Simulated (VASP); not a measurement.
# NO on Al(100): which site?, part 7 of 8

Aim: adsorption energies of NO on the high-symmetry sites of Al(100), at a coverage of 1/4.

VASP 6.6.1, plane waves and PAW; the level of theory is named at each step.

So far. Step 8 (Potential and states with the adsorbate, site ontop): The vacuum level lies 5.12 eV above the Fermi level at the upper face; the two faces differ by 0.88 eV, the step that the slab's dipole of 0.158 e·Å makes.

## Step 9: Relaxing the adsorbate, site hollow

Level of this step: PBE, spin-polarised, with small moments to start from; plane waves and PAW (Al, N, O) (VASP).

INCAR reads:

```
SYSTEM = Al16NO
PREC = Normal
ENCUT = 440
EDIFF = 1E-05
NELM = 120
ISMEAR = 1
SIGMA = 0.15
LREAL = Auto
ALGO = Fast
GGA = PE
NBANDS = 57
ISPIN = 2
MAGMOM = 0 0 0 0 0 0 0 0 0 0 0 0 0 0 0 0 0.6 0.6
LORBIT = 11
LWAVE = .FALSE.
LCHARG = .FALSE.
KPAR = 2
NCORE = 2
LASPH = .TRUE.
IBRION = 2
NSW = 50
ISIF = 2
EDIFFG = -0.03
POTIM = 0.4
MAXMIX = 40
IDIPOL = 3
LDIPOL = .TRUE.
DIPOL = 0.5 0.5 0.523
```

POSCAR reads:

```
Al16NO
1.0
    5.7133105993      0.0000000000      0.0000000000
    0.0000000000      5.7133105993      0.0000000000
    0.0000000000      0.0000000000     21.0598810017
Al N O
16 1 1
Selective dynamics
Direct
    0.2500000000      0.2500000000      0.3561273700  F F F
    0.7500000000      0.2500000000      0.3561273700  F F F
    0.2500000000      0.7500000000      0.3561273700  F F F
    0.7500000000      0.7500000000      0.3561273700  F F F
    0.0000000000      0.0000000000      0.4520424600  F F F
    0.5000000000      0.0000000000      0.4520424600  F F F
    0.0000000000      0.5000000000      0.4520424600  F F F
    0.5000000000      0.5000000000      0.4520424600  F F F
    0.2500000000      0.2500000000      0.5437060800  T T T
    0.7500000000      0.2500000000      0.5437060800  T T T
    0.2500000000      0.7500000000      0.5437060800  T T T
    0.7500000000      0.7500000000      0.5437060800  T T T
    0.0000000000      0.0000000000      0.6418615400  T T T
    0.5000000000      0.0000000000      0.6418615400  T T T
    0.0000000000      0.5000000000      0.6418615400  T T T
    0.5000000000      0.5000000000      0.6418615400  T T T
    0.2500000000      0.2500000000      0.6964677300  T T T
    0.2500000000      0.2500000000      0.7515487700  T T T
```

KPOINTS reads:

```
Automatic mesh
0
Gamma
4 4 1
0 0 0
```

PAW data sets: Al, N and O (PBE family, release 64).

Launch:

```console
> mpirun -np 4 vasp_std
```

The program printed:

```text
[... set-up lines as in an earlier step ...]
 entering main loop
       N       E                     dE             d eps       ncg     rms          rms(c)
DAV:   1     0.203538666025E+03    0.20354E+03   -0.16928E+04  1376   0.663E+02
DAV:   2    -0.408516320413E+02   -0.24439E+03   -0.22815E+03  1850   0.139E+02
DAV:   3    -0.708909909893E+02   -0.30039E+02   -0.27834E+02  1888   0.443E+01
DAV:   4    -0.723481340446E+02   -0.14571E+01   -0.14321E+01  1720   0.110E+01
[...]
RMM:  24    -0.691630095302E+02   -0.20839E-03   -0.16139E-05  1033   0.778E-03    0.295E-03
RMM:  25    -0.691630565024E+02   -0.46972E-04   -0.55227E-06   969   0.525E-03    0.185E-03
RMM:  26    -0.691630662341E+02   -0.97317E-05   -0.16070E-06   819   0.333E-03
   1 F= -.69163066E+02 E0= -.69163999E+02  d E =-.691631E+02  mag=     0.0009
[... from here on, the cycles between the ionic steps are left out ...]
   2 F= -.67968275E+02 E0= -.67967498E+02  d E =0.119479E+01  mag=     0.0006
   3 F= -.68801114E+02 E0= -.68799669E+02  d E =0.361953E+00  mag=     0.0031
   5 F= -.69456591E+02 E0= -.69456220E+02  d E =-.293525E+00  mag=     0.0038
   7 F= -.69460380E+02 E0= -.69460111E+02  d E =-.363777E-02  mag=    -0.0026
   9 F= -.69474541E+02 E0= -.69474667E+02  d E =-.177979E-01  mag=     0.0009
  11 F= -.69475727E+02 E0= -.69475760E+02  d E =-.118639E-02  mag=     0.0011
  13 F= -.69479721E+02 E0= -.69479565E+02  d E =-.399452E-02  mag=    -0.0031
  15 F= -.69480295E+02 E0= -.69480025E+02  d E =-.456791E-02  mag=    -0.0022
  17 F= -.69480517E+02 E0= -.69480240E+02  d E =-.210971E-03  mag=    -0.0022
  19 F= -.69480914E+02 E0= -.69480554E+02  d E =-.118228E-03  mag=     0.0005
  21 F= -.69481423E+02 E0= -.69480988E+02  d E =-.627286E-03  mag=     0.0003
  23 F= -.69481464E+02 E0= -.69481008E+02  d E =-.667879E-03  mag=     0.0005
  25 F= -.69481532E+02 E0= -.69481087E+02  d E =-.682254E-04  mag=     0.0002
  27 F= -.69481592E+02 E0= -.69481182E+02  d E =-.407270E-04  mag=     0.0001
  28 F= -.69481683E+02 E0= -.69481277E+02  d E =-.131665E-03  mag=     0.0001
[...]
reached required accuracy - stopping structural energy minimisation
```

Run time: 16 min. Hardware: 4 MPI ranks of Intel Xeon Platinum 8259CL at 2.50GHz (Skylake/Cascade Lake), shared host; peak memory 1.4 GiB; 62 min of CPU time.

OUTCAR, selected parts (step 9):

```text
  Total       -6.7191104     -6.7191104      0.4118186      0.0000000      0.0000000     -0.0000000
  in kB      -15.6599646    -15.6599646      0.9598093      0.0000000      0.0000000     -0.0000000
  external PRESSURE =     -10.1200399 kB  Pullay stress =       0.0000000 kB

 POSITION                                       TOTAL-FORCE (eV/Angst)
 -----------------------------------------------------------------------------------
      1.42833      1.42833      7.50000        -0.000000     -0.000000     -0.017914
      4.28498      1.42833      7.50000        -0.000000     -0.000000      0.019791
      1.42833      4.28498      7.50000        -0.000000     -0.000000      0.019791
      4.28498      4.28498      7.50000        -0.000000     -0.000000     -0.210300
      0.00000      0.00000      9.51996         0.065744      0.065744      0.045446
      2.85666      0.00000      9.51996        -0.065744      0.065744      0.045446
      0.00000      2.85666      9.51996         0.065744     -0.065744      0.045446
      2.85666      2.85666      9.51996        -0.065744     -0.065744      0.045446
      1.42833      1.42833     11.46442        -0.000000     -0.000000     -0.008098
      4.28498      1.42833     11.50912        -0.000000      0.000000     -0.008390
      1.42833      4.28498     11.50912        -0.000000     -0.000000     -0.008390
      4.28498      4.28498     11.43995        -0.000000     -0.000000      0.009091
      5.70535      5.70535     13.58157         0.002367      0.002367     -0.003542
      2.86461      5.70535     13.58157        -0.002367      0.002367     -0.003542
[...]
-----------------------------------------------------------------------------------
    total drift:                                0.000000      0.000000      0.006167

  FREE ENERGIE OF THE ION-ELECTRON SYSTEM (eV)
  ---------------------------------------------------
  free  energy   TOTEN  =       -69.4816833982 eV

  energy  without entropy=      -69.4804640485  energy(sigma->0) =      -69.48127695

 magnetization (x)
# of ion       s       p       d       tot
------------------------------------------
    1        0.000   0.000   0.000   0.000
    2        0.000   0.000   0.000   0.000
    3        0.000   0.000   0.000   0.000
    4       -0.000   0.000   0.000   0.000
    5        0.000   0.000   0.000   0.000
    6        0.000   0.000   0.000   0.000
    7        0.000   0.000   0.000   0.000
    8        0.000   0.000   0.000   0.000
    9       -0.000   0.000   0.000   0.000
   10        0.000   0.000   0.000   0.000
   11        0.000   0.000   0.000   0.000
   12       -0.000  -0.000   0.000  -0.000
   13       -0.000  -0.000   0.000  -0.000
[...]
--------------------------------------------------
tot          0.000   0.000   0.000   0.000

[... 3 parts as in an earlier step ...]

[... 1 further part left out ...]
[key lines of the parts left out:]
E-fermi :   0.3331
```

The steps of the relaxation (22 of 28):

```csv
step,energy less that of the first step (eV),largest force (eV/Å)
1,0.0000,7.1467
2,1.1948,4.8277
4,-0.1098,3.3001
5,-0.2935,0.1510
6,-0.2937,0.1504
7,-0.2973,0.1397
9,-0.3115,0.1563
10,-0.3116,0.5061
11,-0.3127,0.2259
13,-0.3167,0.0738
14,-0.3159,0.2397
15,-0.3172,0.0721
16,-0.3172,0.0598
18,-0.3177,0.1483
19,-0.3178,0.1368
20,-0.3181,0.1063
22,-0.3184,0.0309
23,-0.3184,0.0459
24,-0.3184,0.0343
25,-0.3185,0.0325
27,-0.3185,0.0627
28,-0.3186,0.0254
```

The atoms that moved most (Å):

```csv
atom,dx,dy,dz,length
O18,0.000,0.000,0.078,0.078
Al13,-0.008,-0.008,0.064,0.065
Al15,-0.008,0.008,0.064,0.065
Al14,0.008,-0.008,0.064,0.065
Al16,0.008,0.008,0.064,0.065
Al10,0.000,0.000,0.059,0.059
Al11,0.000,0.000,0.059,0.059
N17,0.000,0.000,-0.026,0.026
```

The relaxed structure:

```xyz
18
Lattice="5.7133 0.0000 0.0000 0.0000 5.7133 0.0000 0.0000 0.0000 21.0599" Properties=species:S:1:pos:R:3
Al    1.4283    1.4283    7.5000
Al    4.2850    1.4283    7.5000
Al    1.4283    4.2850    7.5000
Al    4.2850    4.2850    7.5000
Al    0.0000    0.0000    9.5200
Al    2.8567    0.0000    9.5200
Al    0.0000    2.8567    9.5200
Al    2.8567    2.8567    9.5200
Al    1.4283    1.4283   11.4644
Al    4.2850    1.4283   11.5091
Al    1.4283    4.2850   11.5091
Al    4.2850    4.2850   11.4399
Al   -0.0080   -0.0080   13.5816
Al    2.8646   -0.0080   13.5816
Al   -0.0080    2.8646   13.5816
Al    2.8646    2.8646   13.5816
N     1.4283    1.4283   14.6411
O     1.4283    1.4283   15.9056
```

The run ended after 28 ionic steps, 0.319 eV below its first step, once the forces on the free atoms met EDIFFG = -0.03.

## Step 10: Potential and states with the adsorbate, site hollow

INCAR reads:

```
SYSTEM = Al16NO
PREC = Normal
ENCUT = 440
EDIFF = 1E-06
NELM = 120
ISMEAR = 1
SIGMA = 0.15
LREAL = Auto
ALGO = Fast
GGA = PE
NBANDS = 57
ISPIN = 2
MAGMOM = 0 0 0 0 0 0 0 0 0 0 0 0 0 0 0 0 0.6 0.6
LORBIT = 11
LWAVE = .FALSE.
LCHARG = .FALSE.
KPAR = 2
NCORE = 2
LASPH = .TRUE.
IDIPOL = 3
LDIPOL = .TRUE.
DIPOL = 0.5 0.5 0.525
LVHAR = .TRUE.
LVACPOTAV = .TRUE.
NEDOS = 1500
```

POSCAR reads:

```
Al16NO
1.0
    5.7133105993      0.0000000000      0.0000000000
    0.0000000000      5.7133105993      0.0000000000
    0.0000000000      0.0000000000     21.0598810017
Al N O
16 1 1
Selective dynamics
Direct
    0.2500000000      0.2500000000      0.3561273700  F F F
    0.7500000000      0.2500000000      0.3561273700  F F F
    0.2500000000      0.7500000000      0.3561273700  F F F
    0.7500000000      0.7500000000      0.3561273700  F F F
    0.0000000000      0.0000000000      0.4520424600  F F F
    0.5000000000      0.0000000000      0.4520424600  F F F
    0.0000000000      0.5000000000      0.4520424600  F F F
    0.5000000000      0.5000000000      0.4520424600  F F F
    0.2500000000      0.2500000000      0.5443723415  T T T
    0.7500000000      0.2500000000      0.5464952205  T T T
    0.2500000000      0.7500000000      0.5464952205  T T T
    0.7500000000      0.7500000000      0.5432103601  T T T
    0.9986072075      0.9986072075      0.6449023818  T T T
    0.5013927925      0.9986072075      0.6449023818  T T T
    0.9986072075      0.5013927925      0.6449023818  T T T
    0.5013927925      0.5013927925      0.6449023818  T T T
    0.2500000000      0.2500000000      0.6952130302  T T T
    0.2500000000      0.2500000000      0.7552554496  T T T
```

KPOINTS is that of step 9.

Launch:

```console
> mpirun -np 4 vasp_std
```

The program printed:

```text
[... set-up lines as in an earlier step ...]
 entering main loop
       N       E                     dE             d eps       ncg     rms          rms(c)
DAV:   1     0.201642831328E+03    0.20164E+03   -0.16825E+04  1368   0.663E+02
DAV:   2    -0.395606978552E+02   -0.24120E+03   -0.22396E+03  1834   0.138E+02
DAV:   3    -0.713792145005E+02   -0.31819E+02   -0.29221E+02  1871   0.448E+01
DAV:   4    -0.728741235357E+02   -0.14949E+01   -0.14816E+01  1688   0.111E+01
[...]
RMM:  30    -0.694816987430E+02   -0.37019E-05   -0.18770E-07  1065   0.110E-03    0.592E-04
RMM:  31    -0.694817010061E+02   -0.22630E-05   -0.18098E-07  1025   0.962E-04    0.233E-04
RMM:  32    -0.694817015760E+02   -0.56996E-06   -0.62035E-08   807   0.719E-04
 [... a notice as in an earlier step ...]

   1 F= -.69481702E+02 E0= -.69481285E+02  d E =-.125028E-02  mag=     0.0001
```

The job ended after 2.2 min (4 MPI ranks; peak memory 1.4 GiB; 8.4 min of CPU time).

From OUTCAR (step 10):

```text
  Total       -6.6895800     -6.6895800      0.4074679      0.0000000      0.0000000      0.0000000
  in kB      -15.5911393    -15.5911393      0.9496693      0.0000000      0.0000000      0.0000000
  external PRESSURE =     -10.0775364 kB  Pullay stress =       0.0000000 kB

 POSITION                                       TOTAL-FORCE (eV/Angst)
 -----------------------------------------------------------------------------------
      1.42833      1.42833      7.50000         0.000000      0.000000     -0.018455
      4.28498      1.42833      7.50000         0.000000      0.000000      0.019300
      1.42833      4.28498      7.50000         0.000000      0.000000      0.019300
      4.28498      4.28498      7.50000         0.000000      0.000000     -0.210776
      0.00000      0.00000      9.51996         0.065807      0.065807      0.044892
      2.85666      0.00000      9.51996        -0.065807      0.065807      0.044892
      0.00000      2.85666      9.51996         0.065807     -0.065807      0.044892
      2.85666      2.85666      9.51996        -0.065807     -0.065807      0.044892
      1.42833      1.42833     11.46442         0.000000      0.000000     -0.009208
      4.28498      1.42833     11.50912         0.000000      0.000000     -0.009012
      1.42833      4.28498     11.50912         0.000000      0.000000     -0.009012
      4.28498      4.28498     11.43995         0.000000     -0.000000      0.008348
      5.70535      5.70535     13.58157         0.002023      0.002023     -0.003963
      2.86461      5.70535     13.58157        -0.002023      0.002023     -0.003963
[...]
-----------------------------------------------------------------------------------
    total drift:                                0.000000      0.000000      0.015049

  FREE ENERGIE OF THE ION-ELECTRON SYSTEM (eV)
  ---------------------------------------------------
  free  energy   TOTEN  =       -69.4817015760 eV

  energy  without entropy=      -69.4804512965  energy(sigma->0) =      -69.48128482

 magnetization (x)
# of ion       s       p       d       tot
------------------------------------------
    1       -0.000   0.000   0.000   0.000
    2        0.000   0.000   0.000   0.000
    3        0.000   0.000   0.000   0.000
    4       -0.000   0.000   0.000  -0.000
    5        0.000   0.000   0.000   0.000
    6        0.000   0.000   0.000   0.000
    7        0.000   0.000   0.000   0.000
    8        0.000   0.000   0.000   0.000
    9       -0.000  -0.000   0.000  -0.000
   10       -0.000   0.000   0.000  -0.000
   11       -0.000   0.000   0.000  -0.000
   12        0.000   0.000   0.000   0.000
   13       -0.000   0.000   0.000   0.000
[...]
--------------------------------------------------
tot          0.000   0.000   0.000   0.000

[... 2 parts as in an earlier step ...]

[... 1 further part left out ...]
[key lines of the parts left out:]
E-fermi :   0.3278
```

The planar average of the electrostatic potential oscillates, so the rows of the table below give means over windows of 2 Å about each position, cut where the curve ends. Its maxima inside the range that stand out by 2 % of the span (Å: eV): 8.5: -1.97, 10.5: -2.26, 12.5: -1.53. Its minima: 7.5: -15.1, 9.6: -15.2, 11.5: -15.2, 13.6: -15.3.

Zero at the Fermi level. Table of planar average of the electrostatic potential by height; means over each step:

```csv
height (Å),planar average of the electrostatic potential (eV)
0,4.91
2,4.34
4,4.32
6,1.86
8,-7.85
10,-8.13
12,-7.59
14,-7.54
16,3.50
18,5.50
20,5.51
```

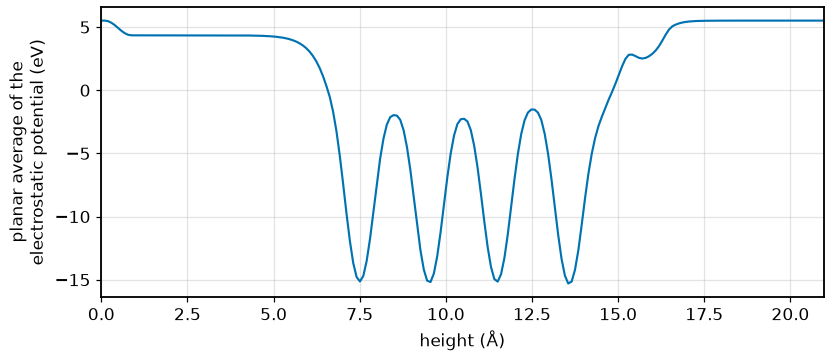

Planar average of the electrostatic potential, plotted against height.

The map of layer states is cut here 0.5 eV above the Fermi level, so it leaves out the states above that.

At the end the adsorbate's closest contact with the slab is N-Al at 2.29 Å, 2.03 Å to the side of the slab's atom, and its lowest atom lies 1.06 Å above the highest atom of the slab.

The vacuum level lies 5.51 eV above the Fermi level at the upper face; the two faces differ by 1.17 eV, the step that the slab's dipole of 0.210 e·Å makes.

VASP counts the dipole in electrons times Å, so a positive number points the physical dipole along −c.

The program found no field-free point at its default tolerance, but its printed level agrees with the flat part of the planar average.

On this mesh the fine structure of the density of states is sampling noise, and high empty states may be cut by the number of bands.

[end of part 7 of 8]

[Lines on the potential files, build, host, timing and source positions are cut from VASP's logs without a mark.]

[Logs are printed without paths, hosts, clocks, repeated set-up lines and the standing remarks that a program may print on its own settings, such as how far it seeks lower states.]

[Hosts, paths, dates, database ids (printed as entryN), source tags and the programs' standing remarks are cut or masked in the printed files.]

[Runs that stopped without an error message from VASP are left out.]

[In band tables of VASP the shares of atoms and orbitals are scaled to a sum of 1 inside the atoms' spheres.]
